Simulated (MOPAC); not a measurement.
# Run report: InN₂H₄Br (charge +1), geometry relaxation (part 1 of 2)

InN₂H₄Br, charge +1, multiplicity 2, computed with PM3, unrestricted (MOPAC 23.2.5).

The starting geometry was optimised with PM3.

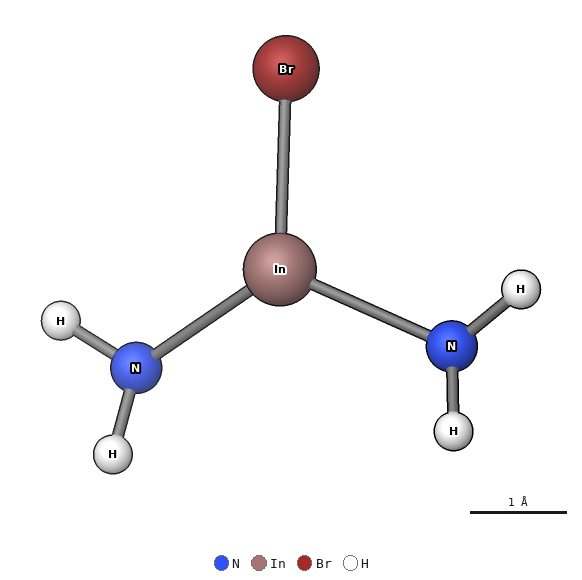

The structure as given in the input (ball-and-stick view, seen at a tilt). Sticks mark near contacts. Bond lengths as drawn: Br–In 2.15 Å, H–N 0.99 Å and In–N 2.04 Å.

## Results in brief

```json
{"quantity": "outcome", "value": "converged"}
{"quantity": "total energy", "value": "−28.924347 hartree"}
{"quantity": "dispersion energy", "value": "0.000000 hartree"}
{"quantity": "heat of formation", "value": "172.41 kcal/mol"}
{"quantity": "basis functions", "value": "20"}
{"quantity": "largest force", "value": "0.001 eV/Å"}
{"quantity": "⟨S²⟩", "value": "1.385"}
{"quantity": "hardware", "value": "1 thread of Arm Neoverse V1, 24 GiB of memory available, shared host"}
{"quantity": "peak memory", "value": "0.094 GiB"}
```

## Notes

Also noted for this run: spin contamination. ⟨S²⟩ is 1.39 against 0.75 for a pure state: the solution is spin-contaminated. MOPAC's energies along a path are heats of formation.

## Input (mol.mop)
```
PM3 CYCLES=300 CHARGE=1 DISP DOUBLET GNORM=0.05 UHF THREADS=1 AUX(PRECISION=6)
BrH4InN2, PM3

N     -0.853119 1     1.627116 1    -0.010985 1
In    -0.111630 1    -0.209077 1    -0.499548 1
N      0.760449 1    -1.498148 1     0.818631 1
Br    -1.101711 1    -1.158585 1    -2.150367 1
H     -1.378931 1     2.136316 1    -0.680237 1
H     -0.317922 1     2.224499 1     0.573044 1
H      0.976345 1    -2.422119 1     0.529987 1
H      1.422050 1    -1.148763 1     1.470230 1
```

Launch command:
```bash
mopac mol.mop
```

## What the program printed
```
MOPAC v23.2.5
PM3 CALCULATION RESULTS

 *  PM3        - The PM3 Hamiltonian to be used
 *  DOUBLET    - SPIN STATE DEFINED AS A DOUBLET
 *  UHF        - UNRESTRICTED HARTREE-FOCK CALCULATION
 *
 *
 *
 *                 CHARGE ON SYSTEM = +1
 *
 *
 *
 *  THREADS=1  - MULTI-THREADING NOT USED
 *  CYCLES=    - DO A MAXIMUM OF 300 STEPS
 *  GNORM      - EXIT WHEN GRADIENT NORM DROPS BELOW 0.050
 *  AUX        - OUTPUT AUXILIARY INFORMATION
 *  DISP       - PRINT DISPERSION AND HYDROGEN BOND ENERGIES
PM3 CYCLES=300 CHARGE=1 DISP DOUBLET GNORM=0.05 UHF THREADS=1 AUX(PRECISION=6)
 BrH4InN2, PM3

   ATOM   CHEMICAL          X               Y               Z
  NUMBER   SYMBOL      (ANGSTROMS)     (ANGSTROMS)     (ANGSTROMS)

     1       N         -0.85311900  *   1.62711600  *  -0.01098500  *
     2      In         -0.11163000  *  -0.20907700  *  -0.49954800  *
     3       N          0.76044900  *  -1.49814800  *   0.81863100  *
     4      Br         -1.10171100  *  -1.15858500  *  -2.15036700  *
     5       H         -1.37893100  *   2.13631600  *  -0.68023700  *
     6       H         -0.31792200  *   2.22449900  *   0.57304400  *
     7       H          0.97634500  *  -2.42211900  *   0.52998700  *
     8       H          1.42205000  *  -1.14876300  *   1.47023000  *

          CARTESIAN COORDINATES

    NO.       ATOM           X           Y           Z

     1         N         -0.8531      1.6271     -0.0110
     2        In         -0.1116     -0.2091     -0.4995
     3         N          0.7604     -1.4981      0.8186
     4        Br         -1.1017     -1.1586     -2.1504
     5         H         -1.3789      2.1363     -0.6802
     6         H         -0.3179      2.2245      0.5730
     7         H          0.9763     -2.4221      0.5300
     8         H          1.4221     -1.1488      1.4702

           Empirical Formula: H4 N2 In Br  =     8 atoms

      MOLECULAR POINT GROUP   :   Cs

 DOUBLET STATE CALCULATION

          UHF CALCULATION, NO. OF ALPHA ELECTRONS =   12
                           NO. OF BETA  ELECTRONS =   11

          Geometry optimization using EF

          DIAGONAL MATRIX USED AS START HESSIAN
```

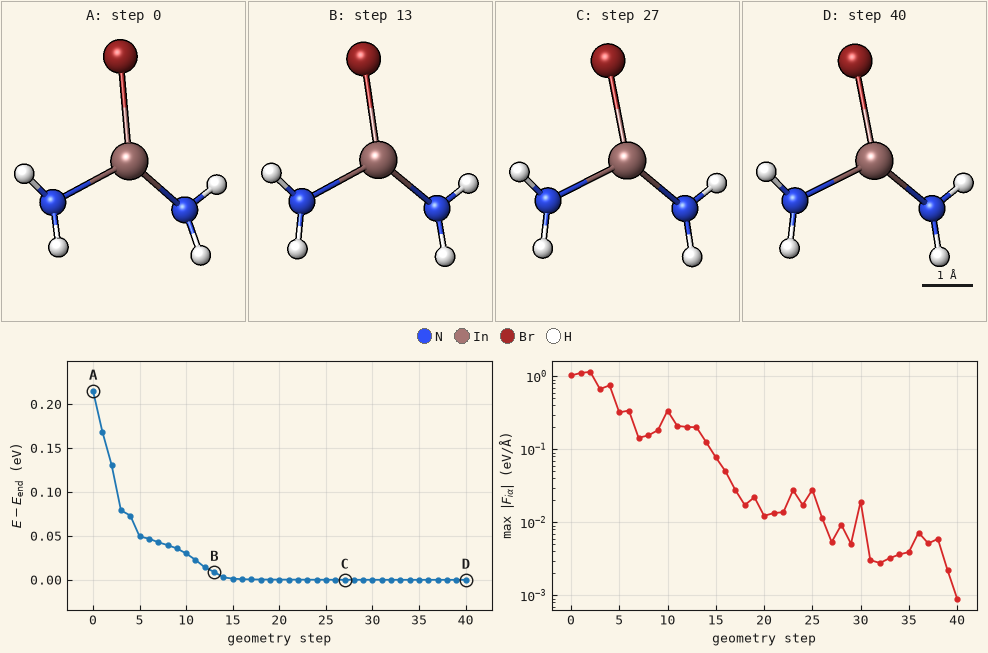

Frames of the relaxation (ball-and-stick view, seen at a tilt) above the curves, on which the letters mark them (steps are counted from 0).

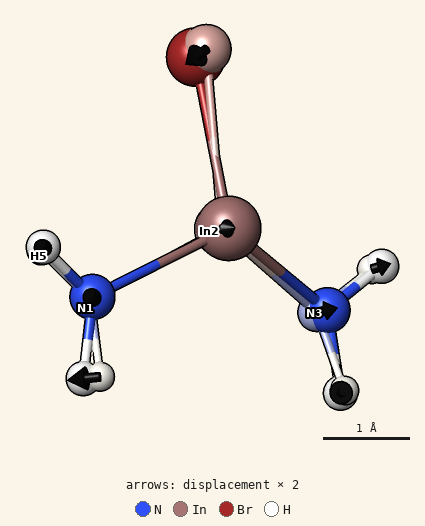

Start (faint) and end (solid) with the displacements as black arrows, magnified 2 times (ball-and-stick view, seen at a tilt). The two geometries are laid on each other by the best rigid fit. The largest moves after the best rigid fit, 0.21 Å, are those of Br4, H6 and H8. Largest moves by element: H 0.21 Å, Br 0.20 Å, N 0.13 Å, In 0.12 Å. Among the contacts that change: In2–N3 2.040 → 2.094 Å, In2–Br4 2.146 → 2.121 Å. Among the angles that change: In2–N1–H6 119.1° → 124.4°, N1–In2–Br4 114.5° → 111.0°, N1–In2–N3 124.7° → 127.3°. After 40 geometry steps the energy has fallen by 0.215 eV. Largest force component: 1 eV/Å at the start, 0.0009 eV/Å at the end. (Atoms are counted from 1 in the order of the input.)

```
 CYCLE:     1 TIME:   0.000 TIME LEFT:  2.00D  GRAD.:    47.797 HEAT:  177.3791
 CYCLE:     2 TIME:   0.000 TIME LEFT:  2.00D  GRAD.:    57.190 HEAT:  176.3089
 CYCLE:     3 TIME:   0.008 TIME LEFT:  2.00D  GRAD.:    52.611 HEAT:  175.4290
 CYCLE:     4 TIME:   0.000 TIME LEFT:  2.00D  GRAD.:    35.996 HEAT:  174.2382
 CYCLE:     5 TIME:   0.008 TIME LEFT:  2.00D  GRAD.:    36.513 HEAT:  174.1032
 CYCLE:     6 TIME:   0.000 TIME LEFT:  2.00D  GRAD.:    18.271 HEAT:  173.5525
 CYCLE:     7 TIME:   0.008 TIME LEFT:  2.00D  GRAD.:    14.642 HEAT:  173.4951
 CYCLE:     8 TIME:   0.000 TIME LEFT:  2.00D  GRAD.:     6.807 HEAT:  173.4017
 CYCLE:     9 TIME:   0.000 TIME LEFT:  2.00D  GRAD.:     7.543 HEAT:  173.3262
 CYCLE:    10 TIME:   0.000 TIME LEFT:  2.00D  GRAD.:     9.575 HEAT:  173.2400
 CYCLE:    11 TIME:   0.008 TIME LEFT:  2.00D  GRAD.:    13.689 HEAT:  173.1059
 CYCLE:    12 TIME:   0.000 TIME LEFT:  2.00D  GRAD.:     9.444 HEAT:  172.9380
 CYCLE:    13 TIME:   0.000 TIME LEFT:  2.00D  GRAD.:     7.712 HEAT:  172.7420
 CYCLE:    14 TIME:   0.008 TIME LEFT:  2.00D  GRAD.:     8.099 HEAT:  172.6221
 CYCLE:    15 TIME:   0.000 TIME LEFT:  2.00D  GRAD.:     6.263 HEAT:  172.4794
 CYCLE:    16 TIME:   0.000 TIME LEFT:  2.00D  GRAD.:     3.521 HEAT:  172.4459
 CYCLE:    17 TIME:   0.000 TIME LEFT:  2.00D  GRAD.:     2.695 HEAT:  172.4309
 CYCLE:    18 TIME:   0.008 TIME LEFT:  2.00D  GRAD.:     1.400 HEAT:  172.4246
 CYCLE:    19 TIME:   0.000 TIME LEFT:  2.00D  GRAD.:     1.165 HEAT:  172.4224
 CYCLE:    20 TIME:   0.000 TIME LEFT:  2.00D  GRAD.:     0.980 HEAT:  172.4210
 CYCLE:    21 TIME:   0.000 TIME LEFT:  2.00D  GRAD.:     0.638 HEAT:  172.4203
 CYCLE:    22 TIME:   0.008 TIME LEFT:  2.00D  GRAD.:     0.594 HEAT:  172.4198
 CYCLE:    23 TIME:   0.000 TIME LEFT:  2.00D  GRAD.:     0.724 HEAT:  172.4192
 CYCLE:    24 TIME:   0.000 TIME LEFT:  2.00D  GRAD.:     1.067 HEAT:  172.4178
 CYCLE:    25 TIME:   0.000 TIME LEFT:  2.00D  GRAD.:     0.707 HEAT:  172.4172
 CYCLE:    26 TIME:   0.008 TIME LEFT:  2.00D  GRAD.:     1.240 HEAT:  172.4166
 CYCLE:    27 TIME:   0.000 TIME LEFT:  2.00D  GRAD.:     0.475 HEAT:  172.4160
 CYCLE:    28 TIME:   0.000 TIME LEFT:  2.00D  GRAD.:     0.264 HEAT:  172.4156
 CYCLE:    29 TIME:   0.000 TIME LEFT:  2.00D  GRAD.:     0.561 HEAT:  172.4156
 CYCLE:    30 TIME:   0.000 TIME LEFT:  2.00D  GRAD.:     0.300 HEAT:  172.4153
 CYCLE:    31 TIME:   0.008 TIME LEFT:  2.00D  GRAD.:     0.946 HEAT:  172.4158
 CYCLE:    32 TIME:   0.000 TIME LEFT:  2.00D  GRAD.:     0.166 HEAT:  172.4152
 CYCLE:    33 TIME:   0.000 TIME LEFT:  2.00D  GRAD.:     0.155 HEAT:  172.4152
 CYCLE:    34 TIME:   0.000 TIME LEFT:  2.00D  GRAD.:     0.170 HEAT:  172.4151
 CYCLE:    35 TIME:   0.008 TIME LEFT:  2.00D  GRAD.:     0.180 HEAT:  172.4150
 CYCLE:    36 TIME:   0.000 TIME LEFT:  2.00D  GRAD.:     0.224 HEAT:  172.4148
 CYCLE:    37 TIME:   0.000 TIME LEFT:  2.00D  GRAD.:     0.314 HEAT:  172.4147
 CYCLE:    38 TIME:   0.000 TIME LEFT:  2.00D  GRAD.:     0.225 HEAT:  172.4146
 CYCLE:    39 TIME:   0.008 TIME LEFT:  2.00D  GRAD.:     0.277 HEAT:  172.4146
 CYCLE:    40 TIME:   0.000 TIME LEFT:  2.00D  GRAD.:     0.098 HEAT:  172.4145
 CYCLE:    41 TIME:   0.000 TIME LEFT:  2.00D  GRAD.:     0.044 HEAT:  172.4145

     GRADIENT =  0.04386 IS LESS THAN CUTOFF =  0.05000

 -------------------------------------------------------------------------------
 PM3 CYCLES=300 CHARGE=1 DISP DOUBLET GNORM=0.05 UHF THREADS=1 AUX(PRECISION=6)
 BrH4InN2, PM3

     GEOMETRY OPTIMISED USING EIGENVECTOR FOLLOWING (EF).
     SCF FIELD WAS ACHIEVED

                              PM3 CALCULATION

          FINAL HEAT OF FORMATION =        172.41447 KCAL/MOL =     721.38213 KJ/MOL

          TOTAL ENERGY            =     -18150.30154 KCAL/MOL = ELECTRONIC ENERGY + CORE-CORE REPULSION
          ENERGY OF ATOMS         =      18322.71601 KCAL/MOL
                              SUM =        172.41447 KCAL/MOL
          DISPERSION ENERGY       =          0.00000 KCAL/MOL
                              SUM =        172.41447 KCAL/MOL = FINAL HEAT OF FORMATION

          TOTAL ENERGY            =       -787.07157 EV
          ELECTRONIC ENERGY       =      -1903.00806 EV
          CORE-CORE REPULSION     =       1115.93649 EV
          COSMO AREA              =        127.58 SQUARE ANGSTROMS
          COSMO VOLUME            =        113.42 CUBIC ANGSTROMS

          GRADIENT NORM           =          0.04386          =       0.01551 PER ATOM
          IONIZATION POTENTIAL    =         14.688187 EV
          ALPHA SOMO LUMO (EV)    =        -17.851 -7.085
          BETA  SOMO LUMO (EV)    =        -14.688 -7.617
          NO. OF ALPHA ELECTRONS  =         12
          NO. OF BETA  ELECTRONS  =         11
          MOLECULAR WEIGHT        =        226.7690         POINT GROUP:  Cs

          MOLECULAR DIMENSIONS (Angstroms)

            Atom       Atom       Distance
            H     7    H     5     5.39999
            H     6   Br     4     3.89325
           In     2    H     8     0.42560

          SCF CALCULATIONS        =         46

          WALL-CLOCK TIME         =      0.094 SECONDS
          COMPUTATION TIME        =      0.094 SECONDS

   ATOM   CHEMICAL          X               Y               Z
  NUMBER   SYMBOL      (ANGSTROMS)     (ANGSTROMS)     (ANGSTROMS)

     1       N         -0.88726553  *   1.67276970  *  -0.07524757  *
     2      In         -0.03643396  *  -0.18194277  *  -0.54445727  *
     3       N          0.79002518  *  -1.57280631  *   0.78479854  *
     4      Br         -1.13197687  *  -1.15474254  *  -2.07763093  *
     5       H         -1.38405009  *   2.18629181  *  -0.76121448  *
     6       H         -0.64765788  *   2.21187290  *   0.71671509  *
     7       H          1.02992532  *  -2.48290620  *   0.47620092  *
     8       H          1.18725119  *  -1.34102565  *   1.65871068  *

                             CARTESIAN COORDINATES

   1    N       -0.887265526     1.672769702    -0.075247574
   2   In       -0.036433956    -0.181942767    -0.544457275
   3    N        0.790025177    -1.572806310     0.784798541
   4   Br       -1.131976869    -1.154742544    -2.077630928
   5    H       -1.384050093     2.186291807    -0.761214485
   6    H       -0.647657879     2.211872898     0.716715089
   7    H        1.029925325    -2.482906201     0.476200921
   8    H        1.187251186    -1.341025651     1.658710677

           Empirical Formula: H4 N2 In Br  =     8 atoms

      MOLECULAR POINT GROUP   :   Cs

          ALPHA EIGENVALUES
 -34.44273 -34.11518 -24.79132 -22.78688 -22.72441 -21.44482 -20.01163 -18.82623
 -18.58093 -17.97060 -17.89699 -17.85058  -7.08535  -6.13928  -6.09763  -5.11074
  -2.76542  -2.75380  -1.67198  -1.60793

           BETA EIGENVALUES
 -33.83681 -33.53509 -24.80764 -22.59665 -22.59307 -21.68705 -19.72926 -18.78171
 -18.27506 -17.76724 -14.68819  -7.61713  -6.97481  -6.31941  -6.09195  -5.30442
  -2.45805  -2.44416  -1.47531  -1.41827

              NET ATOMIC CHARGES AND DIPOLE CONTRIBUTIONS

  ATOM NO.   TYPE          CHARGE      No. of ELECS.   s-Pop       p-Pop
    1          N           0.470065        4.5299     1.29089     3.23905
    2         In          -0.003853        3.0039     1.00265     2.00121
    3          N           0.470150        4.5298     1.29088     3.23897
    4         Br          -0.225608        7.2256     1.57753     5.64808
    5          H           0.082656        0.9173     0.91734
    6          H           0.061979        0.9380     0.93802
    7          H           0.082665        0.9173     0.91733
    8          H           0.061945        0.9381     0.93805
 DIPOLE           X         Y         Z       TOTAL
 POINT-CHG.     3.057     3.976     9.043    10.341
 HYBRID        -0.198     0.084     0.702     0.734
 SUM            2.860     4.060     9.745    10.938

          ATOMIC ORBITAL ELECTRON POPULATIONS

     Atom    s        px        py        pz
    1  N   1.29089   1.04464   1.14704   1.04737
    2 In   1.00265   0.73577   0.66784   0.59761
    3  N   1.29088   1.12840   1.06715   1.04341
    4 Br   1.57753   1.89638   1.91151   1.84019
    5  H   0.91734
    6  H   0.93802
    7  H   0.91733
    8  H   0.93805

                    (SZ)    =    0.500000
                    (S**2)  =    1.385298

          ATOMIC ORBITAL SPIN POPULATIONS

    Atom   Total    s     px     py     pz
         Atomic
    1  N  1.0126  0.040  0.656  0.130  0.187
    2 In -0.9200 -0.246 -0.402 -0.137 -0.136
    3  N  1.0128  0.040  0.604  0.155  0.214
    4 Br  0.0133  0.026 -0.010  0.000 -0.003
    5  H -0.0304 -0.030
    6  H -0.0289 -0.029
    7  H -0.0304 -0.030
    8  H -0.0289 -0.029

 *                    *
 * JOB ENDED NORMALLY *
 *                    *

 TOTAL JOB TIME:             0.10 SECONDS

 == MOPAC DONE ==
```

## Trajectory as extended XYZ (Å, eV, eV/Å), 41 frames, from step=0 to step=40
```
8
Properties=species:S:1:pos:R:3:forces:R:3 step=0 energy=7.69189
N    -0.8531    1.6271   -0.0110    0.3206   1.0029  -0.2987
In   -0.1116   -0.2091   -0.4995   -0.4102  -0.4611  -0.9422
N     0.7604   -1.4981    0.8186    1.0282  -0.3682   0.0687
Br   -1.1017   -1.1586   -2.1504    0.0124   0.0758   0.2606
H    -1.3789    2.1363   -0.6802   -0.2223   0.0564   0.1135
H    -0.3179    2.2245    0.5730   -0.3615   0.0287   0.2878
H     0.9763   -2.4221    0.5300   -0.1137  -0.1551   0.1689
H     1.4221   -1.1488    1.4702   -0.2535  -0.1794   0.3414
8
Properties=species:S:1:pos:R:3:forces:R:3 step=1 energy=7.64548
N    -0.8560    1.6666   -0.0054    1.1129  -0.8191   0.2954
In   -0.1271   -0.2256   -0.5432    0.3217   0.2811   0.7014
N     0.7840   -1.5142    0.8412    0.2527   0.7108  -0.4147
Br   -1.0886   -1.1471   -2.1254   -0.4230  -0.3273  -0.4053
H    -1.3869    2.1370   -0.6561   -0.7455   0.8493  -0.5574
H    -0.3300    2.2242    0.6209   -0.3831   0.1333   0.0998
H     0.9748   -2.4281    0.5506    0.1162  -0.5942   0.1149
H     1.4154   -1.1564    1.5169   -0.2519  -0.2340   0.1658
8
Properties=species:S:1:pos:R:3:forces:R:3 step=2 energy=7.60732
N    -0.8383    1.6700    0.0017   -0.2096   0.2409  -1.1538
In   -0.1326   -0.2260   -0.5367    0.2479   0.3187   0.4475
N     0.8006   -1.5006    0.8247    0.7045  -0.0775   0.1992
Br   -1.0923   -1.1536   -2.1363   -0.3004  -0.2043  -0.2083
H    -1.4026    2.1645   -0.6898    0.6482  -0.2772   1.0746
H    -0.3425    2.2293    0.6518   -0.4517   0.0836  -0.1001
H     0.9747   -2.4501    0.5742   -0.0171   0.2573   0.1982
H     1.4070   -1.1679    1.5580   -0.6218  -0.3416  -0.4572
8
Properties=species:S:1:pos:R:3:forces:R:3 step=3 energy=7.55568
N    -0.8312    1.6657   -0.0291    0.5793   0.5800   0.3488
In   -0.1303   -0.2204   -0.5089   -0.0611  -0.1084  -0.2829
N     0.8160   -1.4964    0.8170    0.2649  -0.5634  -0.2442
Br   -1.1019   -1.1593   -2.1574   -0.0321   0.0183   0.1841
H    -1.4027    2.1719   -0.6603    0.0249   0.0911   0.1691
H    -0.3539    2.2324    0.6566   -0.6709  -0.3535  -0.5235
H     0.9753   -2.4556    0.5846   -0.0678   0.3152   0.0979
H     1.3956   -1.1814    1.5479   -0.0372   0.0207   0.2507
8
Properties=species:S:1:pos:R:3:forces:R:3 step=4 energy=7.54983
N    -0.8227    1.6784   -0.0258   -0.0953  -0.5536  -0.6450
In   -0.1342   -0.2171   -0.5046   -0.0427  -0.1607  -0.2888
N     0.8250   -1.5057    0.8095    0.1807   0.4075   0.1412
Br   -1.1017   -1.1648   -2.1623   -0.0024   0.0624   0.2380
H    -1.4035    2.1777   -0.6440   -0.1918   0.1913  -0.1179
H    -0.3718    2.2245    0.6328    0.2336   0.6049   0.7533
H     0.9744   -2.4486    0.5953    0.0662  -0.5097  -0.1374
H     1.3886   -1.1854    1.5587   -0.1484  -0.0423   0.0566
8
Properties=species:S:1:pos:R:3:forces:R:3 step=5 energy=7.52595
N    -0.8179    1.6773   -0.0367    0.1783   0.1270   0.0883
In   -0.1400   -0.2214   -0.5119    0.1583  -0.1013  -0.0559
N     0.8345   -1.5054    0.8078    0.2320   0.2572   0.3119
Br   -1.0982   -1.1599   -2.1547   -0.0715  -0.0159   0.1114
H    -1.4098    2.1890   -0.6396   -0.0379   0.0733  -0.0493
H    -0.3812    2.2321    0.6597   -0.2009  -0.0369  -0.0398
H     0.9745   -2.4585    0.5990    0.0625  -0.1534  -0.0694
H     1.3829   -1.1899    1.5811   -0.3208  -0.1501  -0.2973
8
Properties=species:S:1:pos:R:3:forces:R:3 step=6 energy=7.52346
N    -0.8162    1.6785   -0.0351    0.0400   0.0946  -0.1266
In   -0.1406   -0.2240   -0.5143    0.1762  -0.0405   0.0190
N     0.8380   -1.5014    0.8145   -0.1076  -0.2821  -0.3408
Br   -1.0986   -1.1584   -2.1547   -0.0749  -0.0228   0.1098
H    -1.4114    2.1913   -0.6403    0.0599  -0.0139   0.0532
H    -0.3852    2.2324    0.6613   -0.1463   0.0142   0.0462
H     0.9752   -2.4625    0.5972    0.0163   0.1923   0.0270
H     1.3778   -1.1931    1.5757    0.0365   0.0583   0.2121
8
Properties=species:S:1:pos:R:3:forces:R:3 step=7 energy=7.51941
N    -0.8151    1.6825   -0.0391    0.0771   0.0149  -0.0366
In   -0.1407   -0.2248   -0.5124    0.1444   0.0253  -0.0152
N     0.8394   -1.5030    0.8086   -0.0170  -0.0776  -0.0712
Br   -1.0982   -1.1587   -2.1539   -0.0721  -0.0183   0.1066
H    -1.4127    2.1941   -0.6397    0.0278   0.0193  -0.0052
H    -0.3923    2.2326    0.6658   -0.1354   0.0072   0.0144
H     0.9758   -2.4612    0.5979    0.0436   0.0249  -0.0325
H     1.3735   -1.1949    1.5805   -0.0684   0.0044   0.0398
8
Properties=species:S:1:pos:R:3:forces:R:3 step=8 energy=7.51613
N    -0.8132    1.6848   -0.0439    0.0531   0.0276   0.0223
In   -0.1401   -0.2242   -0.5122    0.1551   0.0324  -0.0068
N     0.8409   -1.5067    0.8046   -0.0129   0.1064   0.0436
Br   -1.0980   -1.1590   -2.1513   -0.0733  -0.0201   0.0910
H    -1.4141    2.1981   -0.6395    0.0323   0.0051  -0.0391
H    -0.4049    2.2329    0.6717   -0.1153  -0.0153  -0.0019
H     0.9775   -2.4614    0.5932    0.0729  -0.0911  -0.0594
H     1.3651   -1.1978    1.5861   -0.1119  -0.0449  -0.0498
8
Properties=species:S:1:pos:R:3:forces:R:3 step=9 energy=7.51240
N    -0.8124    1.6888   -0.0491    0.0546  -0.0813   0.0784
In   -0.1370   -0.2240   -0.5112    0.1008   0.0992  -0.0482
N     0.8395   -1.5084    0.7980    0.0760   0.0254   0.1831
Br   -1.0984   -1.1596   -2.1477   -0.0652  -0.0117   0.0831
H    -1.4144    2.2008   -0.6410   -0.0179   0.0381  -0.1209
H    -0.4229    2.2322    0.6785   -0.0522   0.0092   0.0236
H     0.9813   -2.4642    0.5836    0.0570   0.0126  -0.0355
H     1.3523   -1.2026    1.5920   -0.1533  -0.0915  -0.1637
```
